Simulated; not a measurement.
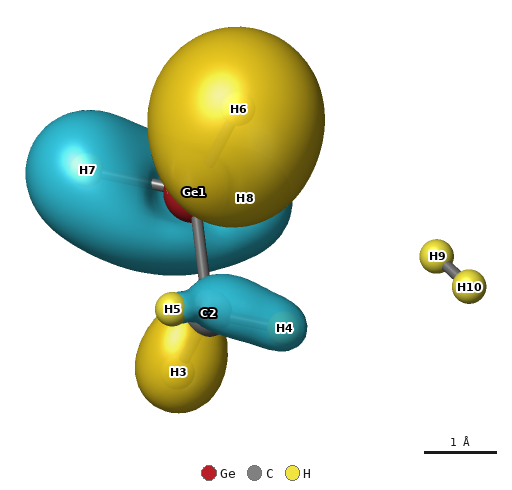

*CH$_{6}$Ge···H$_{2}$. The HOMO−1 at ±0.1 Å⁻³ᐟ² (yellow and cyan are the two phases), seen at a tilt.*

Level of theory: RKS PBE0-D4/def2-mTZVP.

Input file:

```
crystal:
  periodic: [false, false, false]
  atoms:
    - { symbol: Ge, position_ang: [-0.046148, 0.197428, 0.144549] }
    - { symbol: C, position_ang: [-0.023703, 0.129544, 2.104305] }
    - { symbol: H, position_ang: [-0.710366, -0.627506, 2.482571] }
    - { symbol: H, position_ang: [0.975262, -0.084389, 2.483338] }
    - { symbol: H, position_ang: [-0.333858, 1.092367, 2.514453] }
    - { symbol: H, position_ang: [1.366045, -0.005791, -0.43457] }
    - { symbol: H, position_ang: [-0.561566, 1.573072, -0.328324] }
    - { symbol: H, position_ang: [-0.974329, -0.879974, -0.445564] }
    - { symbol: H, position_ang: [0.831392, -2.304953, 0.900814] }
    - { symbol: H, position_ang: [0.716771, -1.994098, 1.526727] }
basis:
  gaussian: { orbitals: def2-mTZVP }
hamiltonian:
  xc: pbe0
  dispersion: d4
relax:
  f_tol: 0.03
  max_steps: 50
output:
  orbitals: {}
```

Run with:

```sh
dft run input.yaml --threads 1 --pin off --max-ram 2048MiB --backend cpu --events-out ev --progress --plain --runs-dir out
```

The fields are those of the run's last geometry, not of the input's.

### Where does this orbital lie, and at what energy?

Its weight (Hirshfeld) is mainly on Ge1 (about 40 %), H6 (about 35 %), H7 (about 10 %) and H8 (about 5 %). Its energy is −9.25 eV.

Time and hardware: the PBE0-D4/def2-mTZVP relaxation behind this (10 atoms in its input) took 63 s (wall time) on one thread of Arm Neoverse V1, with a peak memory of 0.15 GiB. The host was shared with other jobs. The program was a development build.
